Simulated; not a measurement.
A series of calculations on C$_{2}$H$_{5}$FSi

**1. Relaxation**

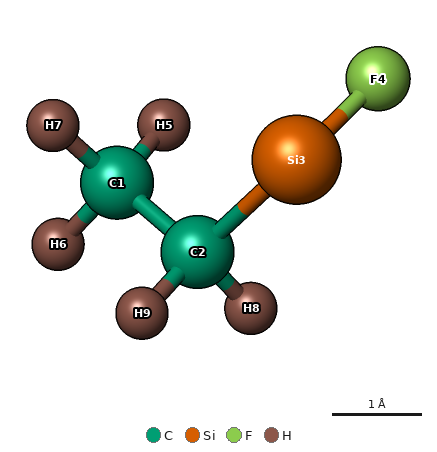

C₂H₅FSi, before the relaxation. Style: ball-and-stick. Shown at a tilt.

The run was meant to prepare an end point of a later path (torsion) calculation, from a guessed geometry; whether the relaxed structure still is that end point isn't judged here.

Computed with RKS PBE0-D4/def2-SVP.

The input:
```yaml
crystal:
  periodic: [false, false, false]
  atoms:
    - { symbol: C, position_ang: [-0.3315, 0.8295, -0.2575] }
    - { symbol: C, position_ang: [0.077, -0.2525, 0.6486] }
    - { symbol: Si, position_ang: [1.3142, -1.4123, -0.086] }
    - { symbol: F, position_ang: [0.7665, -2.1147, -1.3562] }
    - { symbol: H, position_ang: [-0.8434, 0.4742, -1.1975] }
    - { symbol: H, position_ang: [-1.1186, 1.5164, 0.2409] }
    - { symbol: H, position_ang: [0.4834, 1.5183, -0.5631] }
    - { symbol: H, position_ang: [-0.7571, -0.8154, 0.9487] }
    - { symbol: H, position_ang: [0.498, 0.2101, 1.6051] }
basis:
  gaussian: { orbitals: def2-SVP }
hamiltonian:
  xc: pbe0
  dispersion: d4
relax:
  f_tol: 0.015
  max_steps: 40
```

Launched with:
```bash
dft run input.yaml --threads 1 --pin off --max-ram 2048MiB --backend cpu --events-out ev --progress --plain --runs-dir out
```

**Predict the outcome.**

After 9 accepted moves (10 points after the start) the energy has fallen by 0.613 eV. The largest force component goes from 3.4 to 0.011 eV/Å. The line search rejected the trial step at point 7 of the run, counted from 0. F4 moves most after the best rigid fit: 0.57 Å. Largest moves by element: F 0.57 Å, Si 0.37 Å, H 0.20 Å, C 0.06 Å. Near-neighbour distances that change, for instance: Si3–F4 1.551 → 1.646 Å, C2–H8 1.050 → 1.114 Å, C1–H6 1.157 → 1.101 Å, C1–C2 1.469 → 1.524 Å. Among the angles between lasting bonds that change: C2–Si3–F4 111.9° → 99.3°, Si3–C2–H8 108.0° → 102.1°, C1–C2–Si3 113.8° → 119.1°. Among other motions, groups turn about C2–Si3 by about 40°. The run took about 23 core-seconds on a shared host.

The structure at the end:

```xyz
9

C    -0.3707    0.8061   -0.3019
C     0.0800   -0.2493    0.7004
Si    1.1608   -1.6931    0.0985
F     0.8824   -1.5769   -1.5198
H    -0.8632    0.3448   -1.1702
H    -1.0736    1.5270    0.1441
H     0.4848    1.3803   -0.6901
H    -0.7943   -0.7800    1.1408
H     0.5825    0.1948    1.5812
```

After the run, drawn alike:

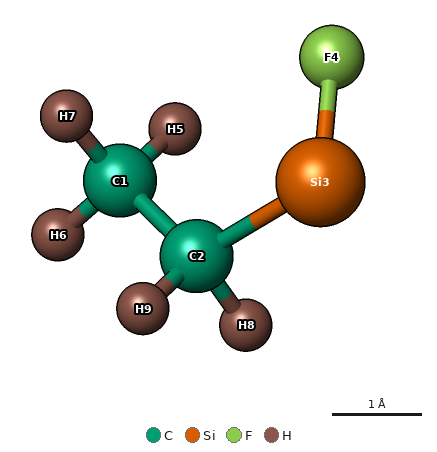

**2. Relaxation**

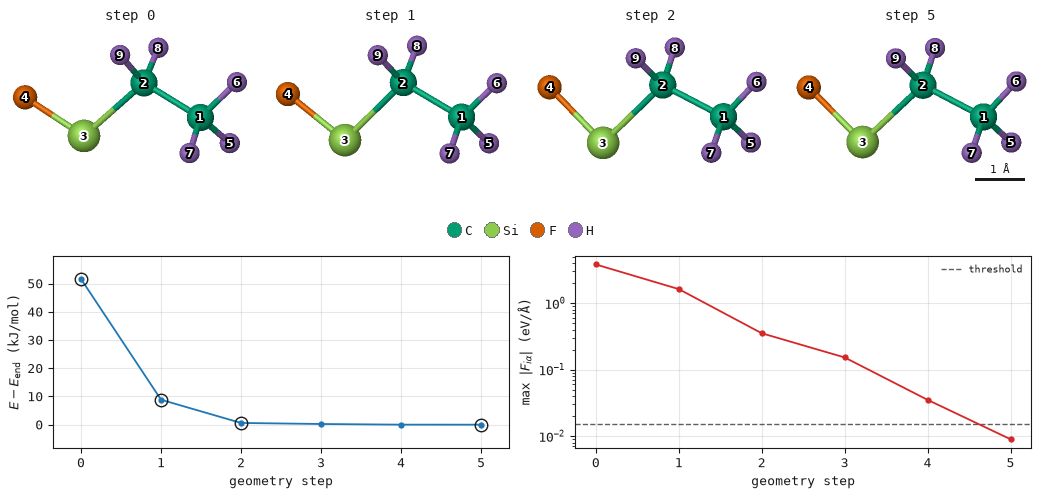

Frames of a relaxation of C₂H₅FSi, marked on the history of the run. A ball-and-stick model, seen at a tilt.

The run was meant to prepare an end point of a later path (torsion) calculation, from a guessed geometry; whether the relaxed structure still is that end point isn't judged here.

Level of theory: RKS PBE0-D4/def2-SVP. Set-up: no spin polarisation; force threshold 0.015 eV/Å; at most 40 steps.

**Describe the path.**

F4 moves most after the best rigid fit: 0.23 Å. By element the largest moves are F 0.23 Å, H 0.14 Å, Si 0.13 Å, C 0.07 Å. Near-neighbour distances that change, for instance: Si3–F4 1.551 → 1.644 Å, C2–H8 1.050 → 1.108 Å, C1–H6 1.157 → 1.101 Å, C1–C2 1.469 → 1.524 Å. Among the angles between lasting bonds that change: C2–Si3–F4 111.9° → 97.7°, Si3–C2–H9 109.9° → 106.3°, H5–C1–H6 103.7° → 107.1°. Over 5 geometry steps the energy falls by 51.6 kJ/mol. The largest force component goes from 3.8 to 0.009 eV/Å. The run took of the order of 11 core-seconds on a shared host. From step 0 to 1: F4 moves most (0.10 Å), energy −42.8 kJ/mol. From step 1 to 2: F4 moves most (0.15 Å), energy −8.22 kJ/mol. From step 2 to 5: Si and F atoms move most (0.02 Å), energy −0.61 kJ/mol.

```
step  E − E(0), kJ/mol  largest force component, eV/Å
   0              0.00                         3.8177
   1            -42.76                         1.6268
   2            -50.98                         0.3523
   3            -51.35                         0.1524
   4            -51.58                         0.0351
   5            -51.59                         0.0090
```

**3. Path**

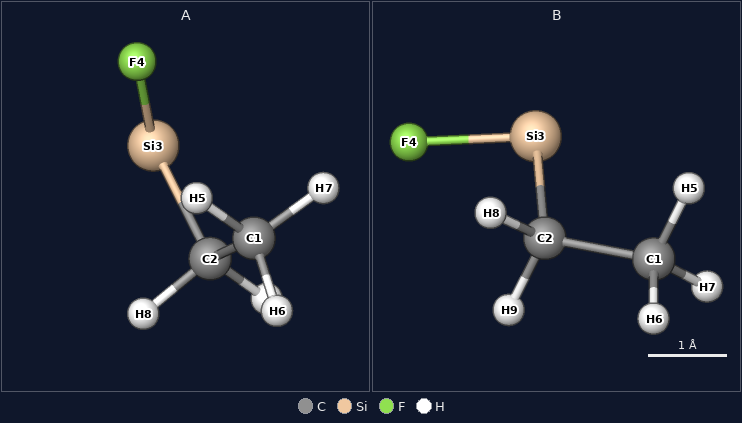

The two relaxed end points of a path for C2H5FSi. A ball-and-stick model, seen from a free direction.

All numbers below come from RKS PBE0-D4/def2-SVP.

Input
```yaml
crystal:
  periodic: [false, false, false]
  atoms:
    - { symbol: C, position_ang: [-0.383783, 0.800891, -0.299016] }
    - { symbol: C, position_ang: [0.088809, -0.248141, 0.699856] }
    - { symbol: Si, position_ang: [1.183693, -1.677763, 0.089701] }
    - { symbol: F, position_ang: [0.890966, -1.565667, -1.526381] }
    - { symbol: H, position_ang: [-0.876985, 0.332876, -1.163288] }
    - { symbol: H, position_ang: [-1.092584, 1.512603, 0.152415] }
    - { symbol: H, position_ang: [0.460957, 1.386218, -0.694143] }
    - { symbol: H, position_ang: [-0.774927, -0.790189, 1.147269] }
    - { symbol: H, position_ang: [0.592354, 0.202771, 1.576587] }
basis:
  gaussian: { orbitals: def2-SVP }
hamiltonian:
  xc: pbe0
  dispersion: d4
neb:
  order_check: false
  images: 5
  f_tol: 0.05
  max_iterations: 60
  initial_path: idpp
  final_atoms:
    - { symbol: C, position_ang: [-0.50403154, 1.02406658, -0.25129518] }
    - { symbol: C, position_ang: [0.06434696, -0.27165321, 0.31581978] }
    - { symbol: Si, position_ang: [1.05800555, -1.34481172, -0.90150154] }
    - { symbol: F, position_ang: [1.43670902, -2.56303911, 0.13614799] }
    - { symbol: H, position_ang: [-1.19056677, 0.83455547, -1.09246042] }
    - { symbol: H, position_ang: [-1.06693036, 1.59584047, 0.50275719] }
    - { symbol: H, position_ang: [0.2908726, 1.68585124, -0.63202922] }
    - { symbol: H, position_ang: [-0.73240979, -0.92429634, 0.7256503] }
    - { symbol: H, position_ang: [0.73250433, -0.08291437, 1.1799111] }
```

Run as
```bash
dft run input.yaml --threads 1 --pin off --max-ram 2048MiB --backend cpu --events-out ev --progress --plain --runs-dir out
```

Predict the minimum-energy path and its barrier.

Answer. Forward barrier 1.49 kcal/mol, backward barrier 1.13 kcal/mol, with image 3 at the top; the reaction energy is +0.36 kcal/mol. The motion is a rotation about the C2–Si3 bond by about 160°. No bond forms or breaks between the ends. Bond angles that change up to the highest image, for instance: Si3–C2–H8 102.1° → 110.4°, C1–C2–Si3 119.1° → 110.8°. The band is converged.

Energies of the converged images:

```
image  path (Å)  E (kcal/mol)
    0      0.00          0.00
    1      0.59          0.36
    2      1.19          1.16
    3      1.78          1.49
    4      2.29          1.25
    5      2.80          0.66
    6      3.31          0.36
```

The geometry at the top of the path:

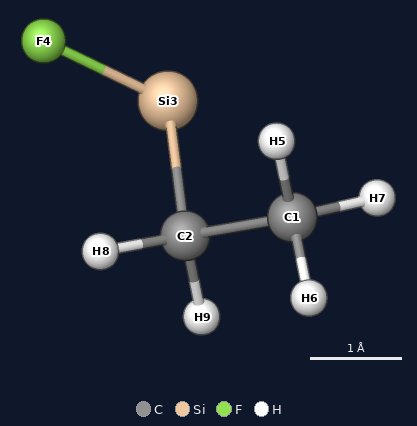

The run took of the order of 50 core-seconds on a shared host.
